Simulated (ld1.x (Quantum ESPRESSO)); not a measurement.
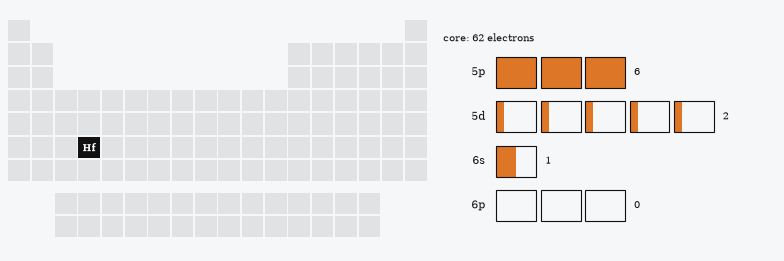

Left, the place of hafnium in the periodic table; right, the valence shells of the reference configuration: a box for each of the 2l + 1 orbitals, shaded by the share of the shell that is filled, with the electron count at the right.

Pseudopotential generation: Hf (part 1 of 2)

Hafnium (Hf, Z = 72), core [Kr] 4d10 4f14 5s2, reference valence 5p6 5d2 6s1 6p0 (an ion of charge +1), valence charge 10. Computed at this level: PAW potential, PBE, scalar-relativistic, made with ld1.x (Quantum ESPRESSO) 7.5.

Input file:
```
 &input
   title='Hf', zed=72., rel=1, dft='PBE', iswitch=3,
   config='[Xe] 4f14 5d2 6s1 6p0',
   nld=3, rlderiv=3.15, eminld=-5.0, emaxld=5.0, deld=0.02
 /
 &inputp
   pseudotype=3, lpaw=.true., tm=.true., lloc=-1, rcloc=1.74,
   nlcc=.true., new_core_ps=.true., rcore=2.10,
   which_augfun='PSQ', rmatch_augfun_nc=.true.,
   file_pseudopw='Hf.UPF', file_wfcaegen='ae.wfc', file_wfcncgen='nc.wfc', file_beta='beta', file_chi='chi', file_wfcusgen='us.wfc'
 /
6
6S  1  0   1.00   0.00  2.60  2.90  0.0
6S  1  0   0.00   4.30  2.60  2.90  0.0
5P  2  1   6.00   0.00  1.95  2.45  0.0
6P  3  1   0.00   0.00  1.95  2.45  0.0
5D  3  2   2.00   0.00  1.60  2.05  0.0
5D  3  2   0.00   1.95  1.60  2.05  0.0
 &test
   configts(1)='5p6 5d2 6s1 6p0'
 /
```

Input of the test run:
```
 &input
   title='Hf', zed=72., rel=1, dft='PBE', iswitch=2,
   config='[Xe] 4f14 5d2 6s1 6p0'
 /
 &test
   file_pseudo='Hf.UPF', nconf=8,
   configts(1)='5p6 5d2 6s1 6p0',
   configts(2)='5p6 5d2 6s2 6p0',
   configts(3)='5p6 5d2 6s0 6p0',
   configts(4)='5p6 5d1 6s0 6p0',
   configts(5)='5p5 5d2 6s2 6p0',
   configts(6)='5p6 5d0 6s0 6p0',
   configts(7)='5p6 5d2 6s0 6p1',
   configts(8)='5p6 5d1 6s2 6p1'
 /
```

Hardware: 1 CPU thread, shared host.

Run as:
```bash
ld1.x < Hf.in > Hf.out
```

Log:
```
     Program LD1 v.7.5
     --------------------------- All-electron run ----------------------------

     Hf
     scalar relativistic calculation

     atomic number is 72.00
     dft =PBE   lsd =0 sic =0 latt =0  beta=0.20 tr2=1.0E-14
     Exchange-correlation= PBE
                           (   1   4   3   4   0   0   0)
     mesh =1271 r(mesh) =  99.31870 a.u. xmin = -7.00 dx = 0.01250
     1 Ry =  13.60569312 eV, c = 137.03599908

     n l     nl                  e(Ry)          e(Ha)          e(eV)
     1 0     1S 1( 2.00)     -4799.1240     -2399.5620    -65295.4090
     2 0     2S 1( 2.00)      -821.1555      -410.5778    -11172.3900
     2 1     2P 1( 6.00)      -721.0258      -360.5129     -9810.0560
     3 0     3S 1( 2.00)      -187.4967       -93.7483     -2551.0222
     3 1     3P 1( 6.00)      -157.5883       -78.7942     -2144.0985
     4 0     4S 1( 2.00)       -38.1815       -19.0907      -519.4851
     4 1     4P 1( 6.00)       -28.3715       -14.1857      -386.0137
     3 2     3D 1(10.00)      -122.2127       -61.1064     -1662.7892
     5 0     5S 1( 2.00)        -5.4347        -2.7174       -73.9432
     5 1     5P 1( 6.00)        -3.1247        -1.5624       -42.5137
     4 2     4D 1(10.00)       -15.6996        -7.8498      -213.6035
     4 3     4F 1(14.00)        -1.7466        -0.8733       -23.7639
     5 2     5D 1( 2.00)        -0.6766        -0.3383        -9.2060
     6 0     6S 1( 1.00)        -0.8066        -0.4033       -10.9749
     6 1     6P 1( 0.00)        -0.4674        -0.2337        -6.3589

     final scf error:  5.8E-15 reached in  34 iterations

     Etot =  -30155.856735 Ry,  -15077.928367 Ha, -410291.332596 eV

     Ekin =   33046.086483 Ry,   16523.043241 Ha,  449614.911603 eV
     Encl =  -74363.255853 Ry,  -37181.627927 Ha,-1011763.638763 eV
     Eh   =   11776.142878 Ry,    5888.071439 Ha,  160222.586165 eV
     Exc  =    -614.830242 Ry,    -307.415121 Ha,   -8365.191602 eV

     normalization and overlap integrals

     s(1S/1S) =  1.000000  <r> =   0.0190  <r2> =    0.0005  r(max) =   0.0120
     s(2S/2S) =  1.000000  <r> =   0.0804  <r2> =    0.0076  r(max) =   0.0679
     s(2P/2P) =  1.000000  <r> =   0.0717  <r2> =    0.0063  r(max) =   0.0556
     s(3S/3S) =  1.000000  <r> =   0.2086  <r2> =    0.0498  r(max) =   0.1917
     s(3P/3P) =  1.000000  <r> =   0.2085  <r2> =    0.0504  r(max) =   0.1893
     s(4S/4S) =  1.000000  <r> =   0.4682  <r2> =    0.2475  r(max) =   0.4375
     s(4P/4P) =  1.000000  <r> =   0.4976  <r2> =    0.2818  r(max) =   0.4599
     s(3D/3D) =  1.000000  <r> =   0.1890  <r2> =    0.0419  r(max) =   0.1550
     s(5S/5S) =  1.000000  <r> =   1.1351  <r2> =    1.4501  r(max) =   1.0109
     s(5P/5P) =  1.000000  <r> =   1.3415  <r2> =    2.0468  r(max) =   1.1599
     s(4D/4D) =  1.000000  <r> =   0.5351  <r2> =    0.3323  r(max) =   0.4716
     s(4F/4F) =  1.000000  <r> =   0.6771  <r2> =    0.5946  r(max) =   0.4542
     s(5D/5D) =  1.000000  <r> =   2.2758  <r2> =    6.2495  r(max) =   1.6667
     s(6S/6S) =  1.000000  <r> =   3.2016  <r2> =   11.5587  r(max) =   2.7825
     s(6P/6P) =  1.000000  <r> =   4.2160  <r2> =   20.0989  r(max) =   3.6177

     ------------------------ End of All-electron run ------------------------

     --------------------- Generating PAW atomic setup --------------------

      Generating local potential from pseudized AE potential:
      Matching radius rcloc =   1.7400

      Local pseudo, rcloc= 1.730 Estimated cut-off energy=     8.15 Ry

      Computing core charge for nlcc:

       r > 2.11 : true rho core
      Core charge pseudized with two Bessel functions
      Integrated core pseudo-charge :   3.17
      Wfc-us  6S rcutus= 2.925  Estimated cut-off energy=     5.30 Ry
      Wfc-us  6S rcutus= 2.925  Estimated cut-off energy=    14.27 Ry
      Wfc-us  5P rcutus= 2.456  Estimated cut-off energy=    14.52 Ry
      Wfc-us  6P rcutus= 2.456  Estimated cut-off energy=    27.34 Ry
      Wfc-us  5D rcutus= 2.061  Estimated cut-off energy=    26.61 Ry
      Wfc-us  5D rcutus= 2.061  Estimated cut-off energy=    42.90 Ry

     Required augmentation: PSQ   radius:    2.900000

     Q pseudized with Bessel functions
     Expected ecutrho=     158.6786 due to l1=  2   l2=  2

     Estimated PAW energy = -663.384254 Ryd

     The PAW screened D coefficients
     1.23673     0.16537     0.00000     0.00000     0.00000     0.00000
     0.16537     0.65348     0.00000     0.00000     0.00000     0.00000
     0.00000     0.00000    -1.04833     1.44108     0.00000     0.00000
     0.00000     0.00000     1.44108     1.29252     0.00000     0.00000
     0.00000     0.00000     0.00000     0.00000     0.10234     0.18213
     0.00000     0.00000     0.00000     0.00000     0.18213     0.15344

     The PAW descreened D coefficients (US)
     0.80976    -0.31934     0.00000     0.00000     0.00000     0.00000
    -0.31934     1.40961     0.00000     0.00000     0.00000     0.00000
     0.00000     0.00000     3.20698    -0.07638     0.00000     0.00000
     0.00000     0.00000    -0.07638    -3.22545     0.00000     0.00000
     0.00000     0.00000     0.00000     0.00000     0.38314     0.30845
     0.00000     0.00000     0.00000     0.00000     0.30845     0.06146

     ------------------- End of pseudopotential generation -------------------

     --------------------------- All-electron run ----------------------------

     Hf
     scalar relativistic calculation

     atomic number is 72.00
     dft = SLA  PW   PBX  PBC   lsd =0 sic =0 latt =0  beta=0.20 tr2=1.0E-14
     Exchange-correlation=  SLA  PW   PBX  PBC
                           (   1   4   3   4   0   0   0)
     mesh =1271 r(mesh) =  99.31870 a.u. xmin = -7.00 dx = 0.01250
     1 Ry =  13.60569312 eV, c = 137.03599908

     n l     nl                  e(Ry)          e(Ha)          e(eV)
     1 0     1S 1( 2.00)     -4799.1240     -2399.5620    -65295.4090
     2 0     2S 1( 2.00)      -821.1555      -410.5778    -11172.3900
     2 1     2P 1( 6.00)      -721.0258      -360.5129     -9810.0560
     3 0     3S 1( 2.00)      -187.4967       -93.7483     -2551.0222
     3 1     3P 1( 6.00)      -157.5883       -78.7942     -2144.0985
     4 0     4S 1( 2.00)       -38.1815       -19.0907      -519.4851
     4 1     4P 1( 6.00)       -28.3715       -14.1857      -386.0137
     3 2     3D 1(10.00)      -122.2127       -61.1064     -1662.7892
     5 0     5S 1( 2.00)        -5.4347        -2.7174       -73.9432
     5 1     5P 1( 6.00)        -3.1247        -1.5624       -42.5137
     4 2     4D 1(10.00)       -15.6996        -7.8498      -213.6035
     4 3     4F 1(14.00)        -1.7466        -0.8733       -23.7639
     5 2     5D 1( 2.00)        -0.6766        -0.3383        -9.2060
     6 0     6S 1( 1.00)        -0.8066        -0.4033       -10.9749
     6 1     6P 1( 0.00)        -0.4674        -0.2337        -6.3589

     final scf error:  5.8E-15 reached in  34 iterations

     Etot =  -30155.856735 Ry,  -15077.928367 Ha, -410291.332596 eV

     Ekin =   33046.086483 Ry,   16523.043241 Ha,  449614.911603 eV
     Encl =  -74363.255853 Ry,  -37181.627927 Ha,-1011763.638763 eV
     Eh   =   11776.142878 Ry,    5888.071439 Ha,  160222.586165 eV
     Exc  =    -614.830242 Ry,    -307.415121 Ha,   -8365.191602 eV

     normalization and overlap integrals

     s(1S/1S) =  1.000000  <r> =   0.0190  <r2> =    0.0005  r(max) =   0.0120
     s(2S/2S) =  1.000000  <r> =   0.0804  <r2> =    0.0076  r(max) =   0.0679
     s(2P/2P) =  1.000000  <r> =   0.0717  <r2> =    0.0063  r(max) =   0.0556
     s(3S/3S) =  1.000000  <r> =   0.2086  <r2> =    0.0498  r(max) =   0.1917
     s(3P/3P) =  1.000000  <r> =   0.2085  <r2> =    0.0504  r(max) =   0.1893
     s(4S/4S) =  1.000000  <r> =   0.4682  <r2> =    0.2475  r(max) =   0.4375
     s(4P/4P) =  1.000000  <r> =   0.4976  <r2> =    0.2818  r(max) =   0.4599
     s(3D/3D) =  1.000000  <r> =   0.1890  <r2> =    0.0419  r(max) =   0.1550
     s(5S/5S) =  1.000000  <r> =   1.1351  <r2> =    1.4501  r(max) =   1.0109
     s(5P/5P) =  1.000000  <r> =   1.3415  <r2> =    2.0468  r(max) =   1.1599
     s(4D/4D) =  1.000000  <r> =   0.5351  <r2> =    0.3323  r(max) =   0.4716
     s(4F/4F) =  1.000000  <r> =   0.6771  <r2> =    0.5946  r(max) =   0.4542
     s(5D/5D) =  1.000000  <r> =   2.2758  <r2> =    6.2495  r(max) =   1.6667
     s(6S/6S) =  1.000000  <r> =   3.2016  <r2> =   11.5587  r(max) =   2.7825
     s(6P/6P) =  1.000000  <r> =   4.2160  <r2> =   20.0989  r(max) =   3.6177

     ------------------------ End of All-electron run ------------------------

     Computing logarithmic derivative in   3.13335
     Computing logarithmic derivative in   3.13335
     Computing the partial wave expansion
     R is outside the sphere for l=    0 j= 0.00
     R is outside the sphere for l=    0 j= 0.00
     R is outside the sphere for l=    1 j= 0.00
     R is outside the sphere for l=    1 j= 0.00
     R is outside the sphere for l=    2 j= 0.00
     R is outside the sphere for l=    2 j= 0.00

     ---------------------- Testing the pseudopotential ----------------------

     Hf
     scalar relativistic calculation

     atomic number is 72.00   valence charge is 10.00
     dft = SLA  PW   PBX  PBC   lsd =0 sic =0 latt =0  beta=0.20 tr2=1.0E-14
     mesh =1271 r(mesh) =  99.31870 xmin = -7.00 dx = 0.01250

     n l     nl             e AE (Ry)        e PS (Ry)    De AE-PS (Ry)
     2 1     5P   1( 6.00)       -3.12470       -3.12470       -0.00000
     3 2     5D   1( 2.00)       -0.67663       -0.67663        0.00000
     1 0     6S   1( 1.00)       -0.80664       -0.80664        0.00000
     3 1     6P   1( 0.00)       -0.46737       -0.46737       -0.00000

     eps = 5.6E-15  iter =  3

     Etot =  -30155.856735 Ry,  -15077.928367 Ha, -410291.332596 eV
     Etotps =  -663.384252 Ry,    -331.692126 Ha,   -9025.802549 eV

     Ekin =     140.244811 Ry,      70.122405 Ha,    1908.127854 eV
     Encl =    -232.053011 Ry,    -116.026506 Ha,   -3157.242060 eV
     Ehrt =      43.254194 Ry,      21.627097 Ha,     588.503284 eV
     Ecxc =    -614.830244 Ry,    -307.415122 Ha,   -8365.191627 eV
     (Ecc =      -2.874339 Ry,      -1.437170 Ha,     -39.107379 eV)

     ---------------------- End of pseudopotential test ----------------------
```

Output of the test run (extracts):
```
     ---------------------- Testing the pseudopotential ----------------------

     Hf
     scalar relativistic calculation

     atomic number is 72.00   valence charge is 10.00
     dft =SLA  PW   PBX  PBC   lsd =0 sic =0 latt =0  beta=0.20 tr2=1.0E-14
     mesh =1271 r(mesh) =  99.31870 xmin = -7.00 dx = 0.01250

     n l     nl             e AE (Ry)        e PS (Ry)    De AE-PS (Ry)
     2 1     5P   1( 6.00)       -3.12470       -3.12470       -0.00000
     3 2     5D   1( 2.00)       -0.67663       -0.67663        0.00000
     1 0     6S   1( 1.00)       -0.80664       -0.80664        0.00000
     3 1     6P   1( 0.00)       -0.46737       -0.46737       -0.00000

     eps = 5.6E-15  iter =  3

     Etot =  -30155.856735 Ry,  -15077.928367 Ha, -410291.332597 eV
     Etotps =  -663.384252 Ry,    -331.692126 Ha,   -9025.802549 eV

     Ekin =     140.244811 Ry,      70.122405 Ha,    1908.127854 eV
     Encl =    -232.053011 Ry,    -116.026506 Ha,   -3157.242060 eV
     Ehrt =      43.254194 Ry,      21.627097 Ha,     588.503284 eV
     Ecxc =    -614.830244 Ry,    -307.415122 Ha,   -8365.191627 eV
     (Ecc =      -2.874339 Ry,      -1.437170 Ha,     -39.107379 eV)

     ---------------------- End of pseudopotential test ----------------------

     ---------------------- Testing the pseudopotential ----------------------

     Hf
     scalar relativistic calculation

     atomic number is 72.00   valence charge is 10.00
     dft =SLA  PW   PBX  PBC   lsd =0 sic =0 latt =0  beta=0.20 tr2=1.0E-14
     mesh =1271 r(mesh) =  99.31870 xmin = -7.00 dx = 0.01250

     n l     nl             e AE (Ry)        e PS (Ry)    De AE-PS (Ry)
     2 1     5P   1( 6.00)       -2.61460       -2.61292       -0.00169
     3 2     5D   1( 2.00)       -0.19761       -0.19734       -0.00028
     1 0     6S   1( 2.00)       -0.37544       -0.37554        0.00010
     3 1     6P   1( 0.00)       -0.10262       -0.10275        0.00013

     eps = 1.1E-15  iter = 17

     Etot =  -30156.442974 Ry,  -15078.221487 Ha, -410299.308785 eV
     Etotps =  -663.970732 Ry,    -331.985366 Ha,   -9033.782026 eV
     dEtot_ae =      -0.586239 Ry
     dEtot_ps =      -0.586481 Ry,   Delta E=       0.000242 Ry

     Ekin =     141.299669 Ry,      70.649834 Ha,    1922.479934 eV
     Encl =    -238.123319 Ry,    -119.061659 Ha,   -3239.832801 eV
     Ehrt =      48.026216 Ry,      24.013108 Ha,     653.429963 eV
     Ecxc =    -615.173299 Ry,    -307.586649 Ha,   -8369.859122 eV
     (Ecc =      -2.874339 Ry,      -1.437170 Ha,     -39.107379 eV)

     ---------------------- End of pseudopotential test ----------------------

     ---------------------- Testing the pseudopotential ----------------------

     Hf
     scalar relativistic calculation

     atomic number is 72.00   valence charge is 10.00
     dft =SLA  PW   PBX  PBC   lsd =0 sic =0 latt =0  beta=0.20 tr2=1.0E-14
     mesh =1271 r(mesh) =  99.31870 xmin = -7.00 dx = 0.01250

     n l     nl             e AE (Ry)        e PS (Ry)    De AE-PS (Ry)
     2 1     5P   1( 6.00)       -3.72086       -3.72012       -0.00074
     3 2     5D   1( 2.00)       -1.22774       -1.22781        0.00007
     1 0     6S   1( 0.00)       -1.28626       -1.28660        0.00034
     3 1     6P   1( 0.00)       -0.88327       -0.88359        0.00032

     eps = 2.5E-16  iter =  9

     Etot =  -30154.814546 Ry,  -15077.407273 Ha, -410277.152887 eV
     Etotps =  -662.341574 Ry,    -331.170787 Ha,   -9011.616195 eV
     dEtot_ae =       1.042189 Ry
     dEtot_ps =       1.042678 Ry,   Delta E=      -0.000488 Ry

     Ekin =     139.445321 Ry,      69.722661 Ha,    1897.250249 eV
     Encl =    -225.548562 Ry,    -112.774281 Ha,   -3068.744518 eV
     Ehrt =      38.242303 Ry,      19.121152 Ha,     520.313041 eV
     Ecxc =    -614.480636 Ry,    -307.240318 Ha,   -8360.434968 eV
     (Ecc =      -2.874339 Ry,      -1.437170 Ha,     -39.107379 eV)

     ---------------------- End of pseudopotential test ----------------------
```

(Continued in part 2.) Outcome of the run: generated, but the overlap operator is not positive, so unusable.

Timing: the calculation behind this needed 2 s of wall time on one thread (processor not recorded).
